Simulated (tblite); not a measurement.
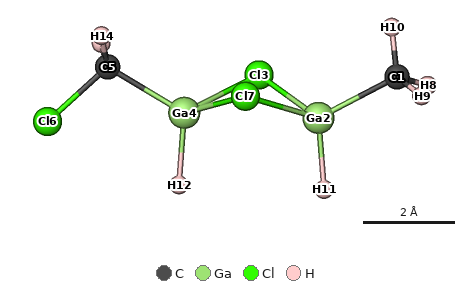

*The starting structure (ball-and-stick view, seen on its broad side; atoms are numbered from 1 in the order of the input). Sticks mark near contacts.*

Bond lengths as drawn: Cl–Ga 2.20 to 2.22 Å, C–Cl 1.79 Å, C–Ga 1.97 to 1.98 Å, C–H 1.09 to 1.12 Å and Ga–H 1.60 to 1.61 Å.

## C2H7Cl3Ga2: geometry relaxation

The run: geometry relaxation of C2H7Cl3Ga2. Method and program: GFN2-xTB geometry optimisation, gas phase (tblite 0.8.0).

It belongs to a series of runs on one base structure; here: F replaced by Cl.

## Input
```
{"job": {"kind": "relax", "xc": "GFN2-xTB", "basis": "xTB"}, "charge": 0, "multiplicity": 1}
C      3.213100     0.540200     0.331600
Ga     1.531300    -0.192900    -0.424600
Cl    -0.039400     1.276700    -0.877000
Ga    -1.439300    -0.372800    -0.422500
C     -3.192500     0.134500     0.322200
Cl    -4.388200    -1.041200    -0.317300
Cl     0.092400    -0.995000     1.060000
H      3.779700     1.055400    -0.482900
H      3.899100    -0.258900     0.704800
H      3.018400     1.297000     1.114500
H      1.758600    -1.236800    -1.614200
H     -1.454100    -1.444000    -1.628000
H     -3.506600     1.132600    -0.078200
H     -3.273000     0.104500     1.409600
```

The first line tells a small driver script what to run in tblite; the rest is the geometry in Å.

Launched with:
```bash
OMP_NUM_THREADS=1 python <driver script> task.json out
```

## What the program printed
```
step      E/eV     max force
  0    -653.76134    1.494
  1    -653.88555    1.094
  2    -654.00921    0.697
  3    -654.03576    0.470
  4    -654.07315    0.358
  5    -654.09850    0.509
  6    -654.13379    0.516
  7    -654.16061    0.470
  8    -654.18188    0.372
  9    -654.19666    0.368
 10    -654.21124    0.340
 11    -654.22326    0.258
 12    -654.22942    0.223
 13    -654.23283    0.147
 14    -654.23549    0.123
 15    -654.23787    0.148
 16    -654.24023    0.184
 17    -654.24255    0.164
 18    -654.24494    0.178
 19    -654.24748    0.156
 20    -654.25034    0.152
 21    -654.25354    0.160
 22    -654.25665    0.132
 23    -654.25918    0.126
 24    -654.26141    0.111
 25    -654.26431    0.148
 26    -654.26942    0.226
 27    -654.27796    0.277
 28    -654.28884    0.274
 29    -654.29867    0.261
 30    -654.30654    0.204
 31    -654.31237    0.215
 32    -654.31994    0.250
 33    -654.32855    0.294
 34    -654.33619    0.307
 35    -654.34217    0.256
 36    -654.34700    0.224
 37    -654.35286    0.257
 38    -654.35948    0.217
 39    -654.37133    0.180
 40    -654.37592    0.223
 41    -654.38640    0.325
 42    -654.39522    0.363
 43    -654.40956    0.351
 44    -654.42469    0.360
 45    -654.43832    0.402
 46    -654.45195    0.289
 47    -654.46345    0.192
 48    -654.47157    0.204
 49    -654.47503    0.216
 50    -654.47965    0.193
 51    -654.48344    0.182
 52    -654.48816    0.150
 53    -654.49195    0.106
 54    -654.49384    0.078
 55    -654.49479    0.083
 56    -654.49569    0.069
 57    -654.49686    0.075
 58    -654.49818    0.081
 59    -654.49920    0.086
 60    -654.50047    0.097
 61    -654.50172    0.087
 62    -654.50297    0.087
 63    -654.50413    0.082
 64    -654.50541    0.089
 65    -654.50697    0.088
 66    -654.50862    0.088
 67    -654.51007    0.104
 68    -654.51138    0.106
 69    -654.51273    0.095
 70    -654.51413    0.078
 71    -654.51542    0.081
 72    -654.51647    0.078
 73    -654.51747    0.082
 74    -654.51872    0.091
 75    -654.52027    0.094
 76    -654.52178    0.108
 77    -654.52298    0.101
 78    -654.52383    0.083
 79    -654.52440    0.062
 80    -654.52497    0.070
 81    -654.52548    0.050
 82    -654.52592    0.061
 83    -654.52609    0.040
 84    -654.52639    0.039
 85    -654.52665    0.036
 86    -654.52686    0.043
 87    -654.52703    0.042
 88    -654.52723    0.034
 89    -654.52749    0.038
 90    -654.52779    0.045
 91    -654.52802    0.034
 92    -654.52813    0.016
 93    -654.52818    0.014
 94    -654.52821    0.012
 95    -654.52826    0.015
 96    -654.52832    0.016
 97    -654.52837    0.016
 98    -654.52842    0.017
 99    -654.52847    0.018
100    -654.52852    0.017
101    -654.52858    0.015
102    -654.52864    0.018
103    -654.52869    0.017
104    -654.52873    0.017
105    -654.52876    0.013
106    -654.52879    0.011
107    -654.52881    0.013
108    -654.52885    0.014
109    -654.52889    0.015
110    -654.52894    0.015
111    -654.52898    0.015
112    -654.52901    0.014
113    -654.52906    0.016
114    -654.52912    0.022
115    -654.52917    0.017
116    -654.52920    0.010
117    -654.52922    0.010
```

## Trajectory as extended XYZ (Å, eV, eV/Å), 15 of the 118 frames kept, from step=0 to step=117
```
14
Properties=species:S:1:pos:R:3:forces:R:3 step=0 energy=-653.76134
C     3.2131    0.5402    0.3316    0.6780   0.3340  -0.0400
Ga    1.5313   -0.1929   -0.4246    1.0710  -0.5800  -0.4500
Cl   -0.0394    1.2767   -0.8770   -0.1500   0.9980  -0.6650
Ga   -1.4393   -0.3728   -0.4225   -0.4220  -1.1190  -0.8950
C    -3.1925    0.1345    0.3222   -0.5820   0.9160  -0.0550
Cl   -4.3882   -1.0412   -0.3173    0.3990  -0.0080  -0.0490
Cl    0.0924   -0.9950    1.0600   -0.0120  -0.7530   0.7530
H     3.7797    1.0554   -0.4829   -0.2880  -0.2320   0.4690
H     3.8991   -0.2589    0.7048   -0.4890   0.5930  -0.0350
H     3.0184    1.2970    1.1145    0.2970  -0.3170  -0.0790
H     1.7586   -1.2368   -1.6142   -0.3650   0.1280   0.1220
H    -1.4541   -1.4440   -1.6280    0.1100   0.3230   0.3200
H    -3.5066    1.1326   -0.0782   -0.0410  -0.5170   0.5560
H    -3.2730    0.1045    1.4096   -0.2060   0.2340   0.0460
14
Properties=species:S:1:pos:R:3:forces:R:3 step=8 energy=-654.18188
C     3.2673    0.5926    0.3477   -0.1120  -0.0790   0.0240
Ga    1.5982   -0.2386   -0.4483    0.1300   0.0560  -0.0640
Cl   -0.0557    1.2980   -1.0349    0.0150  -0.3210   0.0200
Ga   -1.5042   -0.4719   -0.4630   -0.0260  -0.0230  -0.1860
C    -3.2112    0.2368    0.3679    0.0440  -0.0240   0.0240
Cl   -4.2262   -1.0706   -0.3618    0.2520   0.0660   0.0300
Cl    0.0904   -1.1668    1.0759   -0.0350   0.0160  -0.2400
H     3.8270    1.0999   -0.4497   -0.0390  -0.0450   0.1960
H     3.9036   -0.1998    0.7578    0.0310   0.0590  -0.0840
H     3.0771    1.3028    1.1612   -0.0650  -0.0030  -0.1510
H     1.6200   -1.2738   -1.6567   -0.0590   0.1260   0.1780
H    -1.4251   -1.4826   -1.6725   -0.0970   0.2070   0.2940
H    -3.6165    1.1886    0.0250   -0.0390   0.0260  -0.0690
H    -3.3452    0.1848    1.4494   -0.0010  -0.0620   0.0290
14
Properties=species:S:1:pos:R:3:forces:R:3 step=17 energy=-654.24255
C     3.2686    0.5931    0.3597   -0.1260  -0.0460  -0.0170
Ga    1.6286   -0.2427   -0.4585   -0.0100   0.0070  -0.0160
Cl   -0.0452    1.2217   -1.0875    0.0410   0.0120  -0.0260
Ga   -1.5311   -0.4514   -0.4677    0.1090  -0.0390  -0.1160
C    -3.1940    0.2774    0.3930    0.0130  -0.0690   0.0040
Cl   -4.1065   -1.0881   -0.3724   -0.0010   0.0130   0.0570
Cl    0.0808   -1.2070    0.9903    0.0140  -0.0170   0.0210
H     3.8331    1.1147   -0.4188    0.0080   0.0210   0.0610
H     3.9148   -0.1882    0.7699    0.0170   0.0580   0.0320
H     3.0305    1.3052    1.1556    0.0050  -0.0170  -0.0170
H     1.5941   -1.2662   -1.6343    0.0670  -0.0590  -0.0550
H    -1.4797   -1.4624   -1.6350   -0.0650   0.0510   0.0260
H    -3.6451    1.2013    0.0357   -0.0570   0.0550   0.0040
H    -3.3495    0.1921    1.4679   -0.0130   0.0310   0.0430
14
Properties=species:S:1:pos:R:3:forces:R:3 step=25 energy=-654.26431
C     3.2310    0.5859    0.3718   -0.0270   0.0240   0.0220
Ga    1.6407   -0.2863   -0.5030    0.1230   0.0300   0.0760
Cl    0.0129    1.2147   -1.1531   -0.0110  -0.0630  -0.0120
Ga   -1.5088   -0.4047   -0.4909    0.0260  -0.1180  -0.0770
C    -3.1695    0.2916    0.4102   -0.1010  -0.0690   0.0120
Cl   -4.0617   -1.1072   -0.3110   -0.0410   0.0110   0.0740
Cl    0.0920   -1.2341    0.9492   -0.0230   0.0290  -0.0780
H     3.8124    1.1383   -0.3704   -0.0050   0.0370  -0.0480
H     3.9062   -0.1517    0.8122   -0.0290  -0.0420   0.0330
H     2.9434    1.2908    1.1568   -0.0600   0.0020   0.0320
H     1.6802   -1.3161   -1.6685   -0.0060  -0.0580  -0.0670
H    -1.5889   -1.4327   -1.6444    0.0880   0.0880  -0.0050
H    -3.6664    1.1907    0.0539   -0.0300   0.1150  -0.0590
H    -3.3241    0.2204    1.4852    0.0960   0.0130   0.0960
14
Properties=species:S:1:pos:R:3:forces:R:3 step=33 energy=-654.32855
C     3.1266    0.6023    0.4409    0.1730   0.0570   0.0920
Ga    1.7995   -0.4360   -0.6379   -0.2200   0.0190  -0.0550
Cl    0.1748    1.0504   -1.3864   -0.0690  -0.0290   0.0050
Ga   -1.5287   -0.3309   -0.5817   -0.0680  -0.0070  -0.0060
C    -3.1314    0.3508    0.4753   -0.0530   0.0020  -0.0470
Cl   -3.9973   -1.1740    0.0041    0.1520   0.2160   0.1300
Cl    0.0942   -1.3104    0.6982   -0.0250  -0.0760   0.0020
H     3.7260    1.2521   -0.2064   -0.0420  -0.0030   0.0420
H     3.8227   -0.0378    0.9881    0.0200  -0.0470  -0.0120
H     2.6180    1.2319    1.1792   -0.0660   0.0080  -0.0630
H     1.9238   -1.4897   -1.7904    0.0270   0.0590   0.0870
H    -1.7775   -1.2684   -1.7696    0.0120  -0.0460  -0.1260
H    -3.7403    1.1893    0.1154    0.1150  -0.1720   0.0650
H    -3.1110    0.3700    1.5692    0.0460   0.0190  -0.1140
14
Properties=species:S:1:pos:R:3:forces:R:3 step=42 energy=-654.39522
C     3.0430    0.6034    0.5035   -0.1270   0.0340  -0.0670
Ga    1.8237   -0.4594   -0.6828   -0.1480  -0.1120  -0.0780
Cl    0.1805    0.9278   -1.5727    0.0790  -0.0380   0.1000
Ga   -1.5752   -0.3537   -0.7126   -0.0310  -0.0800  -0.0370
C    -2.9949    0.4259    0.5138   -0.1600  -0.1780  -0.1110
Cl   -3.8160   -1.1938    0.3316    0.1940   0.0880   0.0060
Cl    0.0178   -1.4690    0.4768    0.0510   0.0640  -0.0750
H     3.6230    1.3421   -0.0524    0.0370  -0.0120  -0.0770
H     3.7326    0.0253    1.1209   -0.0850  -0.0160   0.0050
H     2.3509    1.1526    1.1419    0.0270   0.1570   0.3260
H     2.1342   -1.5363   -1.7627   -0.0450  -0.0190  -0.0630
H    -1.9579   -1.1663   -1.9669   -0.0380   0.0060   0.0470
H    -3.7321    1.1580    0.1744    0.1520   0.0100   0.0490
H    -2.8303    0.5429    1.5851    0.0950   0.0960  -0.0250
14
Properties=species:S:1:pos:R:3:forces:R:3 step=50 energy=-654.47965
C     2.8689    0.6378    0.5722   -0.0060  -0.0800  -0.0290
Ga    1.7540   -0.4701   -0.6888    0.0460  -0.0570   0.0040
Cl    0.1588    0.8572   -1.6419   -0.0390   0.0070  -0.0680
Ga   -1.6326   -0.4314   -0.8516    0.1870   0.0140   0.0440
C    -2.8158    0.4616    0.5043   -0.0590  -0.0170  -0.0550
Cl   -3.5362   -1.2167    0.6004    0.0130   0.1120   0.0030
Cl   -0.0484   -1.6041    0.2787    0.0160  -0.0190  -0.0400
H     3.4878    1.3533    0.0212   -0.1060   0.0310   0.0120
H     3.5531    0.0238    1.1608   -0.0100  -0.0420   0.0700
H     2.2215    1.1868    1.2620    0.0260   0.0650   0.0120
H     2.2625   -1.5285   -1.7273   -0.0910   0.0690  -0.0120
H    -2.1580   -1.1245   -2.1166    0.0070  -0.0300   0.0380
H    -3.6200    1.1358    0.2102   -0.0510  -0.0400   0.0340
H    -2.4962    0.7184    1.5143    0.0670  -0.0120  -0.0130
14
Properties=species:S:1:pos:R:3:forces:R:3 step=58 energy=-654.49818
C     2.8146    0.6309    0.6043   -0.0380  -0.0190  -0.0100
Ga    1.7430   -0.4878   -0.6878    0.0330   0.0490   0.0050
Cl    0.1661    0.8329   -1.7152    0.0020  -0.0190   0.0060
Ga   -1.6053   -0.4261   -0.8805    0.0010   0.0300   0.0270
C    -2.7662    0.4756    0.4933   -0.0550   0.0210  -0.0320
Cl   -3.4501   -1.2029    0.6847    0.0400   0.0350  -0.0020
Cl   -0.0458   -1.6626    0.1997   -0.0080  -0.0020   0.0200
H     3.4142    1.3608    0.0476   -0.0170  -0.0570   0.0550
H     3.4968    0.0261    1.2086   -0.0030   0.0340  -0.0290
H     2.1639    1.1865    1.2869   -0.0360  -0.0070  -0.0090
H     2.2669   -1.5042   -1.7446   -0.0120   0.0080  -0.0580
H    -2.2098   -1.1169   -2.1091    0.0270  -0.0630  -0.0070
H    -3.6128    1.1160    0.2419    0.0630   0.0020   0.0100
H    -2.3764    0.7713    1.4680    0.0040  -0.0120   0.0240
14
Properties=species:S:1:pos:R:3:forces:R:3 step=67 energy=-654.51007
C     2.7515    0.6124    0.6271    0.0130  -0.0110  -0.0300
Ga    1.7357   -0.4904   -0.7154   -0.0430   0.0030   0.0340
Cl    0.1592    0.8309   -1.7433    0.0060  -0.0010   0.0090
Ga   -1.5865   -0.4326   -0.8941   -0.0510  -0.0340   0.0260
C    -2.7192    0.4939    0.4872   -0.0240   0.0530  -0.0450
Cl   -3.4061   -1.1704    0.7436    0.0100   0.0160  -0.0360
Cl   -0.0442   -1.6719    0.2011    0.0990   0.0160  -0.0260
H     3.3558    1.3471    0.0832   -0.0310   0.0410   0.0810
H     3.4362    0.0255    1.2447   -0.0380  -0.0160  -0.0050
H     2.0672    1.1503    1.2934    0.0250  -0.0060  -0.0520
H     2.2546   -1.4433   -1.8291   -0.0030  -0.0300  -0.0210
H    -2.1563   -1.2021   -2.0964   -0.0180  -0.0010   0.0340
H    -3.5628    1.1457    0.2571    0.0410  -0.0290  -0.0030
H    -2.2858    0.8044    1.4388    0.0130  -0.0010   0.0350
14
Properties=species:S:1:pos:R:3:forces:R:3 step=75 energy=-654.52027
C     2.6834    0.5999    0.6367    0.0180   0.0290   0.0100
Ga    1.7638   -0.5029   -0.7688   -0.0450   0.0580  -0.0590
Cl    0.1559    0.8103   -1.7856    0.0030  -0.0360  -0.0050
Ga   -1.5799   -0.4502   -0.8999    0.0330  -0.0190   0.0190
C    -2.6522    0.5247    0.4972   -0.0180   0.0370  -0.0530
Cl   -3.3397   -1.1337    0.7968   -0.0030   0.0080   0.0170
Cl    0.0091   -1.6820    0.1543    0.0050  -0.0420  -0.0070
H     3.2909    1.3894    0.1856    0.0060   0.0050  -0.0070
H     3.3358    0.0174    1.2906    0.0000  -0.0320   0.0030
H     1.9237    1.0817    1.2611   -0.0270   0.0090   0.0220
H     2.2907   -1.4268   -1.9064   -0.0060  -0.0080   0.0190
H    -2.1895   -1.2524   -2.0631    0.0090   0.0370   0.0420
H    -3.5025    1.1695    0.2680    0.0750  -0.0140   0.0420
H    -2.1903    0.8547    1.4316   -0.0510  -0.0310  -0.0420
14
Properties=species:S:1:pos:R:3:forces:R:3 step=84 energy=-654.52639
C     2.6190    0.6021    0.6518   -0.0040  -0.0020  -0.0110
Ga    1.7641   -0.4748   -0.8180   -0.0060   0.0030   0.0110
Cl    0.1409    0.7840   -1.8344   -0.0080  -0.0120  -0.0210
Ga   -1.5598   -0.4904   -0.8914   -0.0190   0.0170  -0.0180
C    -2.5896    0.5436    0.4898    0.0000  -0.0020   0.0180
Cl   -3.2828   -1.1008    0.8638   -0.0060   0.0230  -0.0160
Cl    0.0423   -1.7290    0.1027    0.0090  -0.0180  -0.0010
H     3.2376    1.4153    0.2619   -0.0120  -0.0110   0.0050
H     3.2453   -0.0052    1.3102   -0.0030   0.0000  -0.0030
H     1.8213    1.0463    1.2586    0.0130   0.0110   0.0070
H     2.3158   -1.4073   -1.9357    0.0120   0.0120   0.0020
H    -2.2175   -1.2684   -2.0401    0.0070  -0.0020   0.0130
H    -3.4362    1.1959    0.2757    0.0300  -0.0250  -0.0010
H    -2.1010    0.8881    1.4032   -0.0120   0.0040   0.0130
14
Properties=species:S:1:pos:R:3:forces:R:3 step=92 energy=-654.52813
C     2.5924    0.6031    0.6561    0.0020   0.0070   0.0090
Ga    1.7575   -0.4692   -0.8274   -0.0010   0.0090  -0.0020
Cl    0.1311    0.7643   -1.8740    0.0100  -0.0110   0.0040
Ga   -1.5542   -0.4936   -0.8911   -0.0010  -0.0100  -0.0040
C    -2.5614    0.5471    0.5010   -0.0060   0.0080   0.0050
Cl   -3.2783   -1.0855    0.8751   -0.0010   0.0050  -0.0100
Cl    0.0521   -1.7506    0.0777   -0.0050   0.0010   0.0010
H     3.2182    1.4179    0.2819   -0.0060  -0.0050  -0.0080
H     3.2132   -0.0161    1.3092   -0.0060   0.0070   0.0080
H     1.7958    1.0454    1.2661    0.0110  -0.0080  -0.0070
H     2.3423   -1.3868   -1.9398    0.0060   0.0050  -0.0030
H    -2.2274   -1.2778   -2.0253   -0.0080   0.0000   0.0050
H    -3.3983    1.2049    0.2699   -0.0030   0.0040   0.0040
H    -2.0838    0.8964    1.4183    0.0090  -0.0130  -0.0020
14
Properties=species:S:1:pos:R:3:forces:R:3 step=100 energy=-654.52852
C     2.5845    0.6023    0.6586   -0.0030   0.0100   0.0110
Ga    1.7607   -0.4678   -0.8318   -0.0040  -0.0100   0.0130
Cl    0.1347    0.7524   -1.8839   -0.0150  -0.0010   0.0000
Ga   -1.5565   -0.4982   -0.8923    0.0040   0.0000  -0.0050
C    -2.5531    0.5497    0.5037   -0.0030   0.0010   0.0030
Cl   -3.2798   -1.0791    0.8751   -0.0020  -0.0060  -0.0050
Cl    0.0528   -1.7557    0.0699    0.0020   0.0010  -0.0050
H     3.2085    1.4181    0.2841    0.0050  -0.0010   0.0040
H     3.2028   -0.0135    1.3171    0.0040   0.0050  -0.0050
H     1.7848    1.0433    1.2649   -0.0010   0.0010  -0.0080
H     2.3594   -1.3774   -1.9425    0.0010  -0.0060  -0.0040
H    -2.2409   -1.2791   -2.0226    0.0010   0.0040   0.0060
H    -3.3875    1.2120    0.2764    0.0050   0.0110   0.0050
H    -2.0711    0.8924    1.4213    0.0050  -0.0090  -0.0110
14
Properties=species:S:1:pos:R:3:forces:R:3 step=109 energy=-654.52889
C     2.5770    0.6055    0.6609   -0.0040   0.0020   0.0040
Ga    1.7592   -0.4712   -0.8292   -0.0020   0.0100   0.0110
Cl    0.1286    0.7426   -1.8892    0.0090   0.0030  -0.0030
Ga   -1.5597   -0.5025   -0.8973   -0.0030  -0.0030   0.0030
C    -2.5446    0.5498    0.5037    0.0090   0.0010   0.0100
Cl   -3.2871   -1.0727    0.8708   -0.0030  -0.0040  -0.0060
Cl    0.0528   -1.7646    0.0627   -0.0090   0.0050  -0.0090
H     3.2035    1.4193    0.2864   -0.0020   0.0050  -0.0020
H     3.1943   -0.0081    1.3223   -0.0010  -0.0010   0.0020
H     1.7755    1.0483    1.2634    0.0030   0.0010  -0.0060
H     2.3720   -1.3699   -1.9410   -0.0060  -0.0130  -0.0050
H    -2.2510   -1.2820   -2.0236    0.0030  -0.0020   0.0030
H    -3.3709    1.2263    0.2882    0.0060  -0.0030   0.0030
H    -2.0502    0.8787    1.4198    0.0010  -0.0020  -0.0050
14
Properties=species:S:1:pos:R:3:forces:R:3 step=117 energy=-654.52922
C     2.5718    0.6115    0.6620   -0.0050  -0.0040   0.0000
Ga    1.7572   -0.4710   -0.8266   -0.0010   0.0020   0.0020
Cl    0.1304    0.7414   -1.8931   -0.0040  -0.0040  -0.0010
Ga   -1.5620   -0.5052   -0.9033    0.0010   0.0040   0.0000
C    -2.5339    0.5468    0.5068    0.0030   0.0010   0.0040
Cl   -3.3004   -1.0676    0.8588    0.0060  -0.0010   0.0020
Cl    0.0470   -1.7697    0.0545    0.0070   0.0060   0.0020
H     3.2008    1.4234    0.2876   -0.0030   0.0010  -0.0090
H     3.1859   -0.0010    1.3274   -0.0040   0.0000   0.0070
H     1.7684    1.0578    1.2591   -0.0010  -0.0010   0.0000
H     2.3699   -1.3749   -1.9356   -0.0030  -0.0040   0.0010
H    -2.2553   -1.2895   -2.0247    0.0040   0.0070  -0.0040
H    -3.3503    1.2379    0.3016    0.0020   0.0020  -0.0020
H    -2.0303    0.8597    1.4236   -0.0030  -0.0080  -0.0010
```

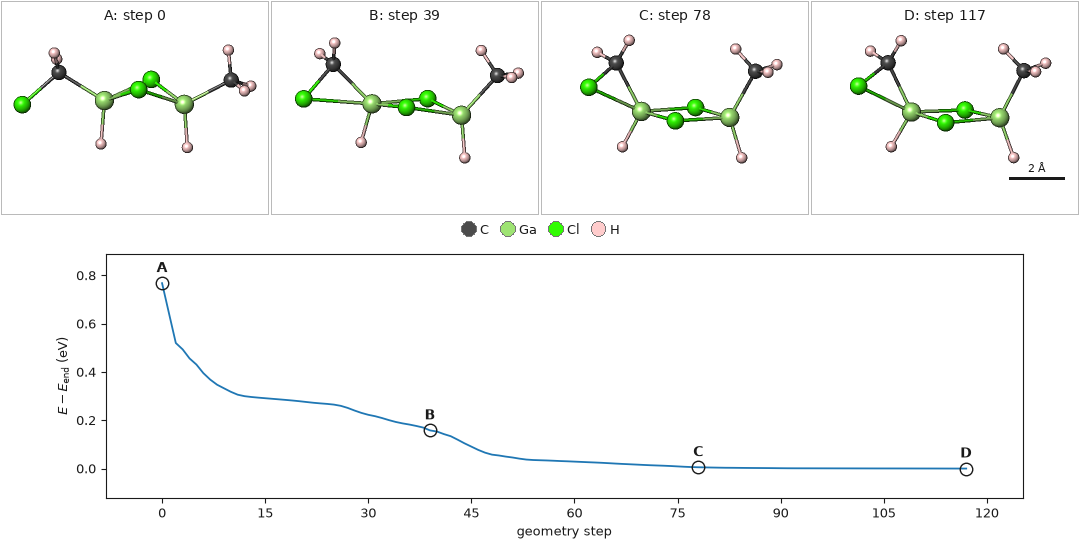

*Frames of the relaxation (ball-and-stick view, seen at a tilt) above the curves, on which the letters mark them (steps are counted from 0).*

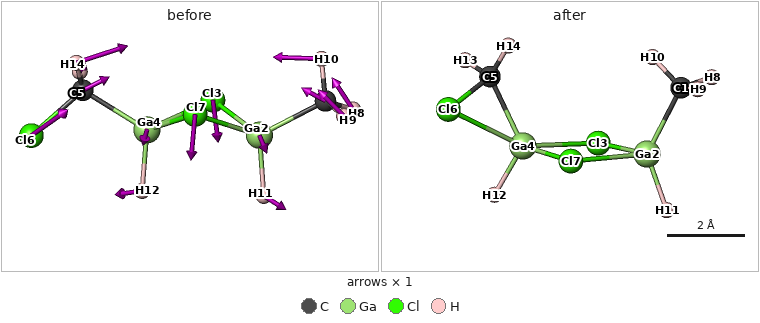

*Before (left) and after (right) the relaxation, at one scale (ball-and-stick view, seen at a tilt). The pink arrows give the displacements, at true length.*

Over 117 geometry steps the energy falls by 0.768 eV. The largest force component goes from 1.1 to 0.009 eV/Å. The largest move after the best rigid fit is that of Cl6, 1.61 Å. By element the largest moves are Cl 1.61 Å, H 1.46 Å, C 0.79 Å, Ga 0.53 Å. Among the contacts that change: Ga4–Cl6 3.026 → 2.538 Å, Cl3–Ga4 2.211 → 2.323 Å, Ga2–Cl7 2.218 → 2.321 Å, Ga2–Cl3 2.198 → 2.292 Å. Among the angles that change: Ga4–C5–Cl6 106.8° → 82.8°, C1–Ga2–H11 113.8° → 132.8°, Ga4–C5–H13 110.1° → 124.2°. (Atoms are counted from 1 in the order of the input.)

## Results in brief

```tsv
quantity	value
outcome	converged
total energy	−654.5292 eV
hardware	1 CPU thread, shared host
wall time	2.1 s
peak memory	0.18 GiB
```

Hardware used: one thread of Arm Neoverse N1. The machine was shared with other jobs.
